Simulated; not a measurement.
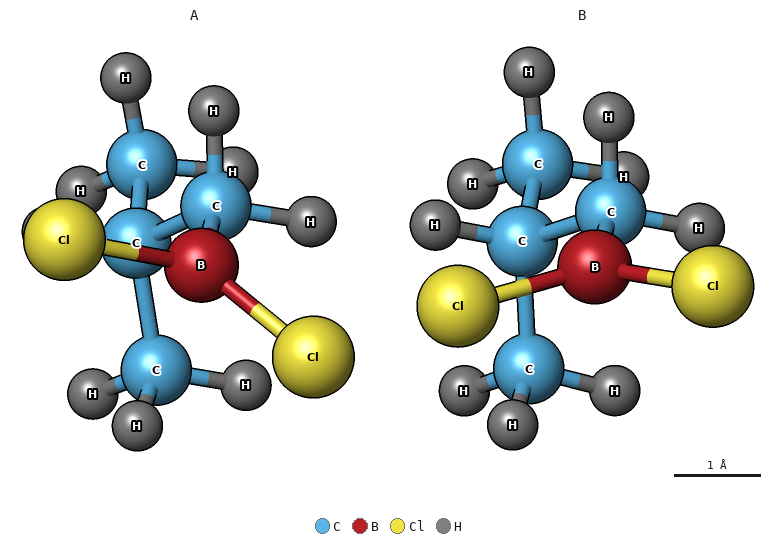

Two geometries of C$_{4}$H$_{9}$BCl$_{2}$ (coarse preliminary run), drawn at one scale. One is the start of a relaxation, the other its converged end. Style: ball-and-stick. Shown from a free direction.

Computed with an electronic-structure code, RKS PBE-D4/def2-SVP. Set-up: force threshold 0.03 eV/Å; at most 200 steps.

Which geometry has the lower energy?

Structure B is the relaxed one. The start comes from a force field. The atom that moves furthest after the best rigid fit is a Cl atom (0.90 Å). Largest moves by element: Cl 0.90 Å, H 0.24 Å, C 0.18 Å, B 0.07 Å. Among the contacts that change: B–Cl 1.879 → 1.769 Å, B–Cl 1.855 → 1.767 Å, C–H 1.038 → 1.109 Å, C–H 1.176 → 1.113 Å. Bond angles that change, for instance: H–C–H 112.7° → 107.5°, C–C–H 105.9° → 111.0°, C–C–H 113.5° → 109.4°. Among other motions, groups turn about B–C by about 35°. The energy falls by 13.2 kcal/mol in 13 accepted moves (15 points after the start). Largest force component: 3.1 eV/Å at the start, 0.018 eV/Å at the end. The line search rejected the trial steps at points 3, 10 of the run, counted from 0.

Time and hardware: the run behind this (16 atoms in its input) took 57 s on 2 threads of AMD EPYC 7R13. Command: `dft run in.yaml --threads 2 --pin off --events-out ev --progress --plain --max-ram 22528MiB --backend cpu`. The host was shared with other jobs. The program was a development build.
